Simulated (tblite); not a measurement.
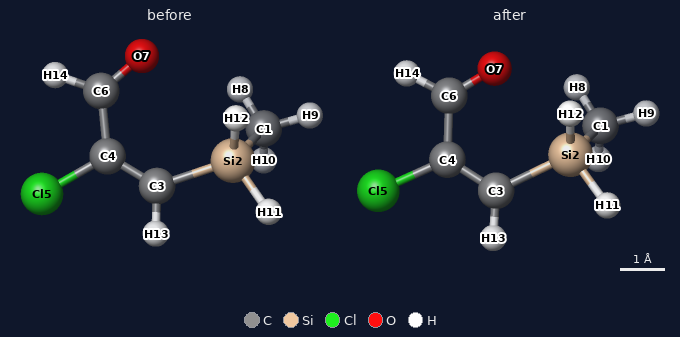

The structure of C$_{4}$H$_{7}$ClOSi before (left) and after (right) a relaxation, at one scale.

A ball-and-stick model, seen at a tilt.

Method: GFN2-xTB geometry optimisation, gas phase in tblite 0.8.0. 

Q: Describe what moved and what it gained.

A: The largest move after the best rigid fit is that of O7, 0.42 Å. By element the largest moves are O 0.42 Å, H 0.27 Å, C 0.22 Å, Si 0.16 Å, Cl 0.14 Å. Some distances before and after: Si2–O7 3.189 → 2.643 Å, Si2–C3 1.836 → 1.902 Å, C1–Si2 1.849 → 1.899 Å, C4–C6 1.497 → 1.456 Å. Bond angles that change, for instance: Si2–C3–H13 109.7° → 118.8°, Si2–C3–C4 130.8° → 122.2°, C3–C4–C6 126.8° → 120.7°. The energy falls by 0.249 eV in 58 geometry steps. Cost: 0.64 s on 1 thread of Arm Neoverse N1 (shared host).
